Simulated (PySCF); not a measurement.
## Run report: Ge2PH6O4, EPR calculation

The run: EPR calculation of Ge2PH6O4, multiplicity 2, SMILES [O]P(=O)([O][GeH3])[O][GeH3]. Method and program: UKS BHandHLYP, IGLO-III on O P, def2-TZVP-core on Ge, pcH-1 on H, non-relativistic, mean-field spin-orbit, GIAO (PySCF 2.14.0).

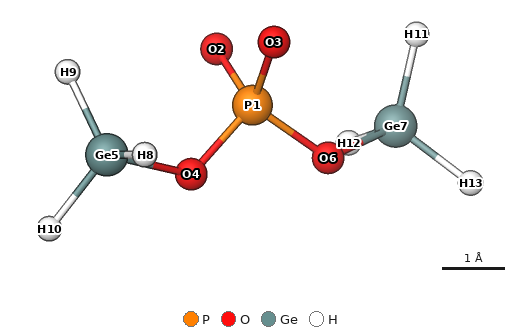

Fig. 1: The structure as given in the input (ball-and-stick view, seen at a tilt; atoms are numbered from 1 in the order of the input). Sticks mark near contacts. Bond lengths as drawn: Ge–H 1.53 Å, Ge–O 1.82 Å and O–P 1.53 to 1.58 Å.

**Input file**
```
{"job": {"kind": "epr", "xc": "BHandHLYP"}, "charge": 0, "multiplicity": 2}
P     -0.024735    -0.095426     0.313719
O      0.161935     1.054666     1.310175
O     -0.412145    -1.249532     1.247588
O     -1.120852     0.161873    -0.793213
Ge    -2.916522     0.024686    -0.504928
O      1.272874    -0.351891    -0.547444
Ge     2.963100     0.046246     0.010887
H     -3.272919    -1.460438    -0.615247
H     -3.204839     0.611988     0.879977
H     -3.504744     0.860093    -1.644681
H      3.097776    -0.425140     1.461646
H      3.139582     1.559331    -0.148164
H      3.831656    -0.753787    -0.962928
```

The first line tells a small driver script what to run in PySCF; the rest is the geometry in Å.

Launched with:
```bash
OMP_NUM_THREADS=1 python <driver script> task.json out
```

**Log**
```
UKS, coarse grid
  cycle   1  E = -4799.24801910  |g| = 1.81e+00
  cycle   2  E = -4797.64896507  |g| = 2.16e+00
  cycle   3  E = -4799.38247460  |g| = 8.97e-01
  cycle   4  E = -4799.85971406  |g| = 3.87e-01
  cycle   5  E = -4799.91176037  |g| = 1.34e-01
  cycle   6  E = -4799.91946434  |g| = 8.44e-02
  cycle   7  E = -4799.92229545  |g| = 5.36e-02
  cycle   8  E = -4799.92366931  |g| = 1.69e-02
  cycle   9  E = -4799.92383983  |g| = 5.32e-03
  cycle  10  E = -4799.92386105  |g| = 2.77e-03
  cycle  11  E = -4799.92386892  |g| = 1.59e-03
  cycle  12  E = -4799.92387357  |g| = 1.22e-03
  cycle  13  E = -4799.92387450  |g| = 9.87e-04
UKS, final grid
  cycle   1  E = -4799.92389242  |g| = 1.05e-03
  cycle   2  E = -4799.92389241  |g| = 2.29e-03
  cycle   3  E = -4799.92389424  |g| = 6.34e-04
  cycle   4  E = -4799.92389573  |g| = 5.68e-04
  cycle   5  E = -4799.92389743  |g| = 1.44e-04
  cycle   6  E = -4799.92389761  |g| = 8.41e-05
  cycle   7  E = -4799.92389764  |g| = 6.78e-05
  cycle   8  E = -4799.92389768  |g| = 5.26e-05
  cycle   9  E = -4799.92389770  |g| = 3.66e-05
  cycle  10  E = -4799.92389770  |g| = 2.77e-05
E = -4799.92389770 Eh   <S^2> = 0.7745 (exact 0.7500)
g shifts (ppm)      1          2          3
  rmc          -350       -350       -350
  gc             39         58          2
  oz_so        5511       6277      11042
  total        5200       5986      10694
hyperfine (MHz)  atom isotope    a_iso     a_fc   dipolar eigenvalues
    0   31P    -176.02    -176.51    -20.27      9.39     10.88
    1   17O     -38.88     -37.90   -166.70     81.12     85.58
    2   17O     -40.65     -39.51   -176.73     86.09     90.64
    3   17O       3.53       3.49     -5.65      2.55      3.10
    4  73Ge       0.22       0.23     -0.11      0.03      0.08
    5   17O       3.74       3.71     -5.02      2.21      2.80
    6  73Ge       0.05       0.05     -0.12      0.03      0.09
    7    1H      -0.51      -0.50     -1.40     -1.18      2.58
    8    1H      -0.13      -0.13     -1.89     -1.11      2.99
    9    1H      -0.53      -0.53     -0.75     -0.59      1.34
   10    1H      -0.10      -0.10     -1.82     -1.10      2.92
   11    1H      -0.76      -0.76     -1.44     -1.20      2.63
   12    1H      -0.35      -0.35     -0.73     -0.58      1.31
```

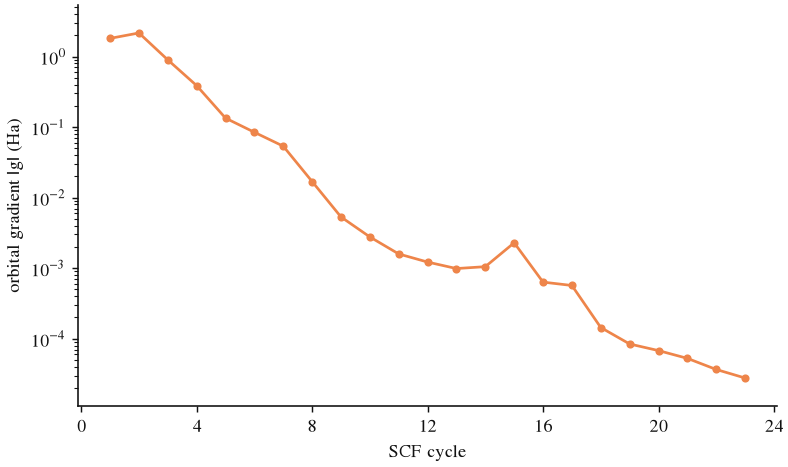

Fig. 2: Convergence of the self-consistent field: orbital gradient |g| against the SCF cycle. All cycles printed in the log are drawn one after another.

**Key numbers**

- outcome: converged
- total energy: −4799.923898 hartree
- ⟨S²⟩: 0.775
- isotropic g: 2.0096
- hardware: 1 CPU thread, shared host
- wall time: 10 min
- peak memory: 1.9 GiB

Hardware: one thread of Arm Neoverse V2. The machine was shared with other jobs.
